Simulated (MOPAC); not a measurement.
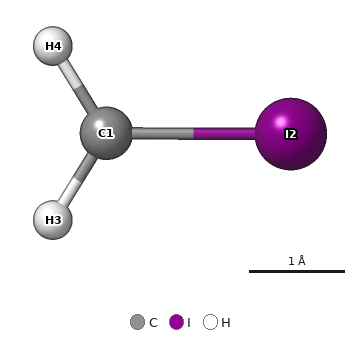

The input geometry (ball-and-stick view, seen on its broad side; atoms are numbered from 1 in the order of the input). Bond lengths as drawn: C–H 1.08 Å and C–I 1.94 Å.

# Run report: CH2I, single-point calculation

- system: CH2I, multiplicity 2, SMILES [CH2]I
- method: MNDO, ROHF (MOPAC 23.2.5)

The geometry was optimised with MNDO.

### Input (job.mop)
```
MNDO 1SCF CHARGE=0 DOUBLET RHF AUX(PRECISION=9) THREADS=1
CH2I charge 0
[CH2]I
C     -0.053061 +1    -0.136349 +1    -0.140222 +1
I      0.611350 +1     1.063578 +1     1.235438 +1
H     -0.745858 +1     0.201075 +1    -0.897195 +1
H      0.253386 +1    -1.171306 +1    -0.183086 +1
```

Command:
```bash
mopac job.mop
```

### Log
```
MOPAC v23.2.5
MNDO CALCULATION RESULTS

 *  MNDO       - The MNDO Hamiltonian to be used
 *  DOUBLET    - SPIN STATE DEFINED AS A DOUBLET
 *  RHF        - RESTRICTED HARTREE-FOCK CALCULATION
 *
 *
 *
 *                 CHARGE ON SYSTEM = 0
 *
 *
 *
 *  1SCF       - DO 1 SCF AND THEN STOP
 *  THREADS=1  - MULTI-THREADING NOT USED
 *  AUX        - OUTPUT AUXILIARY INFORMATION
MNDO 1SCF CHARGE=0 DOUBLET RHF AUX(PRECISION=9) THREADS=1
 CH2I charge 0
 [CH2]I
   ATOM   CHEMICAL          X               Y               Z
  NUMBER   SYMBOL      (ANGSTROMS)     (ANGSTROMS)     (ANGSTROMS)

     1       C         -0.05306100  *  -0.13634900  *  -0.14022200  *
     2       I          0.61135000  *   1.06357800  *   1.23543800  *
     3       H         -0.74585800  *   0.20107500  *  -0.89719500  *
     4       H          0.25338600  *  -1.17130600  *  -0.18308600  *

          CARTESIAN COORDINATES

    NO.       ATOM           X           Y           Z

     1         C         -0.0531     -0.1363     -0.1402
     2         I          0.6114      1.0636      1.2354
     3         H         -0.7459      0.2011     -0.8972
     4         H          0.2534     -1.1713     -0.1831

           Empirical Formula: C H2 I  =     4 atoms

      MOLECULAR POINT GROUP   :   C2v

 DOUBLET STATE CALCULATION

      THERE ARE    6 DOUBLY FILLED LEVELS

      RHF CALCULATION, NO. OF DOUBLY OCCUPIED LEVELS = 6

                       NO. OF SINGLY OCCUPIED LEVELS =    1

 -------------------------------------------------------------------------------
 MNDO 1SCF CHARGE=0 DOUBLET RHF AUX(PRECISION=9) THREADS=1
 CH2I charge 0
 [CH2]I

     1SCF WAS SPECIFIED, SO BFGS WAS NOT USED
     SCF FIELD WAS ACHIEVED

                              MNDO CALCULATION

          FINAL HEAT OF FORMATION =         34.20250 KCAL/MOL =     143.10324 KJ/MOL

          COSMO AREA              =         87.80 SQUARE ANGSTROMS
          COSMO VOLUME            =         72.60 CUBIC ANGSTROMS

          IONIZATION POTENTIAL    =         10.018498 EV          STATE:   1 DOUBLET B1
          HOMO (SOMO) LUMO (EV)   =      -11.229 ( -4.939)  0.808
          NO. OF FILLED LEVELS    =          6
          AND NO. OF OPEN LEVELS  =          1
          MOLECULAR WEIGHT        =        140.9313         POINT GROUP:  C2v

          MOLECULAR DIMENSIONS (Angstroms)

            Atom       Atom       Distance
            H     4    I     2     2.67115
            H     3    I     2     1.72873
            I     2    C     1     0.00000

          SCF CALCULATIONS        =          1

          WALL-CLOCK TIME         =      0.012 SECONDS
          COMPUTATION TIME        =      0.010 SECONDS

   ATOM   CHEMICAL          X               Y               Z
  NUMBER   SYMBOL      (ANGSTROMS)     (ANGSTROMS)     (ANGSTROMS)

     1       C         -0.05306100  *  -0.13634900  *  -0.14022200  *
     2       I          0.61135000  *   1.06357800  *   1.23543800  *
     3       H         -0.74585800  *   0.20107500  *  -0.89719500  *
     4       H          0.25338600  *  -1.17130600  *  -0.18308600  *

                             CARTESIAN COORDINATES

   1    C       -0.053061000    -0.136349000    -0.140222000
   2    I        0.611350000     1.063578000     1.235438000
   3    H       -0.745858000     0.201075000    -0.897195000
   4    H        0.253386000    -1.171306000    -0.183086000

           Empirical Formula: C H2 I  =     4 atoms

      MOLECULAR POINT GROUP   :   C2v

                  EIGENVALUES
 -31.96816 -24.06997 -15.25520 -13.88452 -11.82453 -11.22948  -4.93929   0.80834
   4.12847   4.88443

              NET ATOMIC CHARGES AND DIPOLE CONTRIBUTIONS

  ATOM NO.   TYPE          CHARGE      No. of ELECS.   s-Pop       p-Pop
    1          C          -0.288559        4.2886     1.29785     2.99071
    2          I           0.156926        6.8431     1.95029     4.89279
    3          H           0.065806        0.9342     0.93419
    4          H           0.065828        0.9342     0.93417
 DIPOLE           X         Y         Z       TOTAL
 POINT-CHG.     0.379     0.684     0.784     1.107
 HYBRID        -0.565    -1.021    -1.171     1.653
 SUM           -0.187    -0.337    -0.387     0.546

          ATOMIC ORBITAL ELECTRON POPULATIONS

     Atom    s        px        py        pz
    1  C   1.29785   1.04184   0.95998   0.98888
    2  I   1.95029   1.82191   1.60848   1.46239
    3  H   0.93419
    4  H   0.93417

 *                    *
 * JOB ENDED NORMALLY *
 *                    *

 TOTAL JOB TIME:             0.02 SECONDS

 == MOPAC DONE ==
```

### Key numbers

- outcome: converged
- heat of formation: 34.20 kcal/mol
- basis functions: 10
- dipole moment: 0.55 D
- hardware: 1 thread of Arm Neoverse N1, 16 GiB of memory available, shared host
- peak memory: 0.07 GiB

MOPAC's energies along a path are heats of formation.
